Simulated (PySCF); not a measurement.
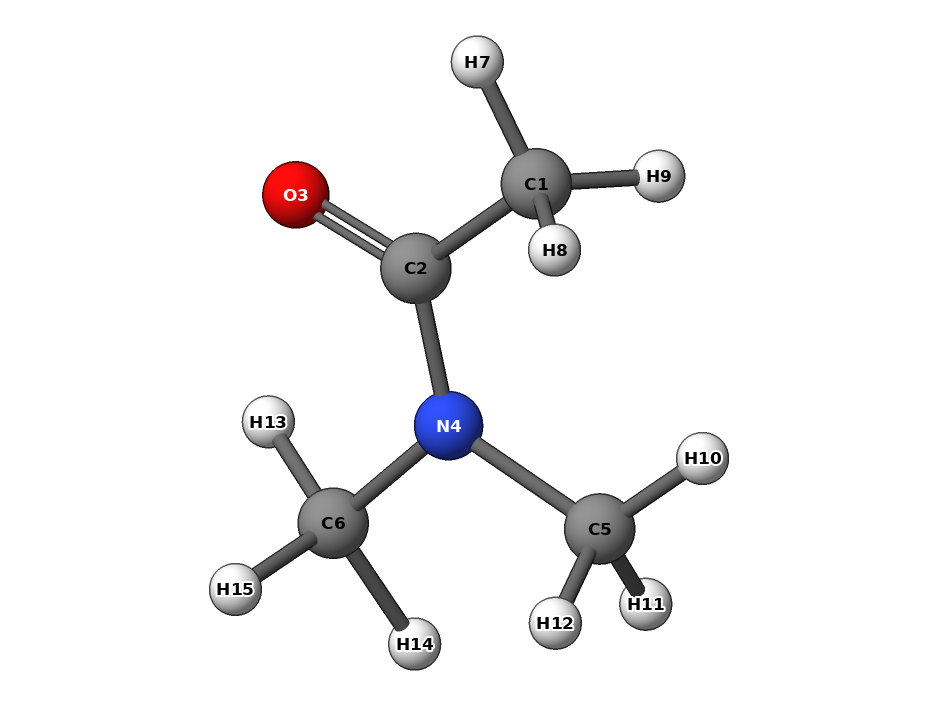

The questions are on isotropic NMR shieldings of the C atoms. Geometry: a distorted geometry made from a computed GFN2-xTB structure, not a minimum. Level of theory: GIAO PBE0/pcSseg-1 NMR shielding, non-relativistic, gas phase (PySCF 2.14.0).

Which C atom is the most shielded (lowest chemical shift)?

C1 (162.1 ppm).

Which C atom is the least shielded (highest chemical shift)?

C2 (16.8 ppm).

How wide is the range of C shifts?

145.3 ppm.

List the isotropic NMR shieldings of the C atoms.

| atom | σ (ppm) |
| --- | --- |
| C1 | 162.1 |
| C2 | 16.8 |
| C5 | 137.2 |
| C6 | 120.1 |

Cost: the PBE0/pcSseg-1 NMR shielding run behind this (15 atoms in its input) took 12 s (wall time) on one thread (processor not recorded).
